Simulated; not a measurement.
C$_{2}$HF$_{3}$Ge

```tsv
atom	x (Å)	y (Å)	z (Å)
C	0.5766	-1.9254	0.4229
C	0.2425	-0.7989	0.1704
Ge	-0.2741	0.9444	-0.2204
F	-1.8011	1.0080	-0.9715
F	0.8203	1.7174	-1.2714
F	-0.3761	1.9119	1.1772
H	0.8731	-2.9255	0.6472
```

Geometry: PBE0-D4/def2-TZVP.

Method: RKS PBE0-D4/def2-TZVPP.

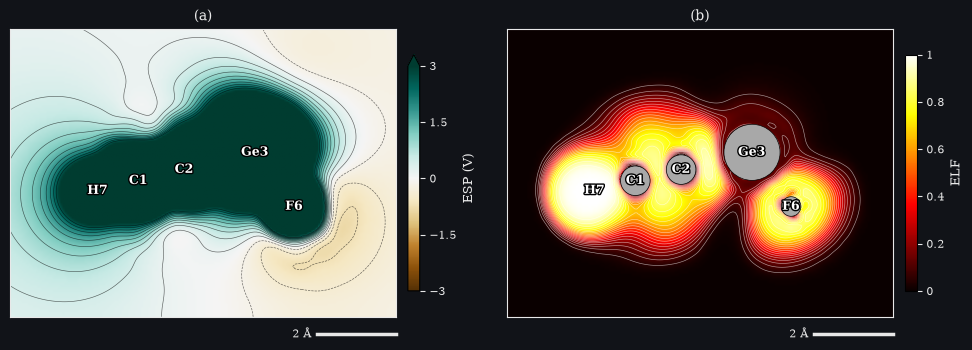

Figure 1. (a) molecular electrostatic potential; (b) ELF on the plane of atoms C2, Ge3 and F6. Grey discs cover the atomic cores in the ELF map.

Read the bonding off the picture.

Answer.
- Atoms in the plane: C, Ge, F and H.
- C–C (1.20 Å): the ELF peaks at about 0.85 between the atoms: a short, multiple covalent bond.
- Ge–F (1.70 Å): the ELF peaks at about 0.80 in the valence shell of F, 0.6 Å from its nucleus, and is about 0.25 at the midpoint.
- C–Ge (1.86 Å): the ELF peaks at about 0.95 in the valence shell of C, 0.6 Å from its nucleus, and is about 0.60 at the midpoint.
- C–H (1.07 Å): the ELF climbs to about 1 towards the hydrogen, as it does in any bond to H; a covalent bond by its length.
- The ELF also peaks beside F6, away from the bonds: lone-pair regions.
- In this plane, outside the dense part of the molecule, the potential is most negative (−0.8 V) near F6.

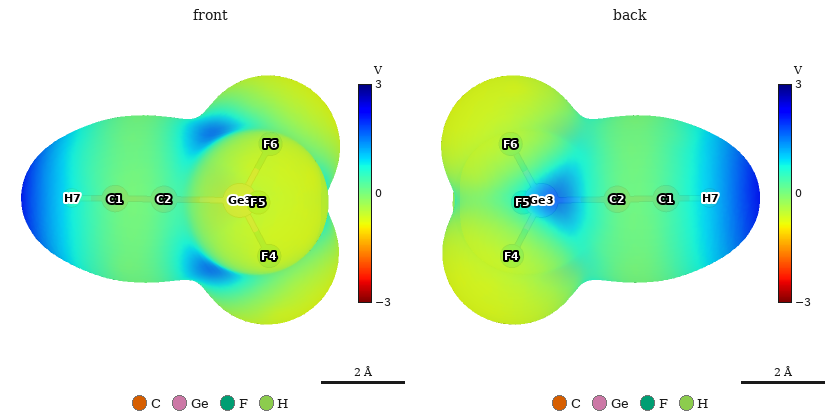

Figure 2. The electrostatic potential painted on the density surface at 0.001 e/bohr³, seen from the front and from behind; the colour scale runs from red (negative) to blue (positive).

Describe the electrostatic potential map.

Answer. The most negative region (about −0.7 V) lies over F4, F5 and F6, the most positive (about +2.1 V) over H7.

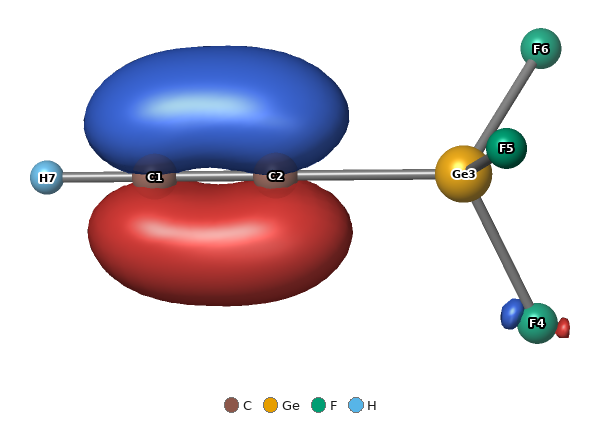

Figure 3. The HOMO at ±0.2 Å⁻³ᐟ² (blue and red are the two phases), seen across its widest extent.

What is the character of this orbital?

Answer. It lies mainly on C2 (about 45 %) and C1 (about 45 %); π-bonding across C2–C1. It is one of a degenerate set, so its orientation is arbitrary. Its energy is −9.64 eV.

Timing: a run of the PBE0-D4/def2-TZVPP single point behind this (7 atoms in its input) needed 2.6 s on 4 threads of Arm Neoverse V1. Command: `dft run in.yaml --threads 4 --pin off --events-out ev --progress --plain --max-ram 10444MiB`. The host was shared with other jobs. The program was a development build.
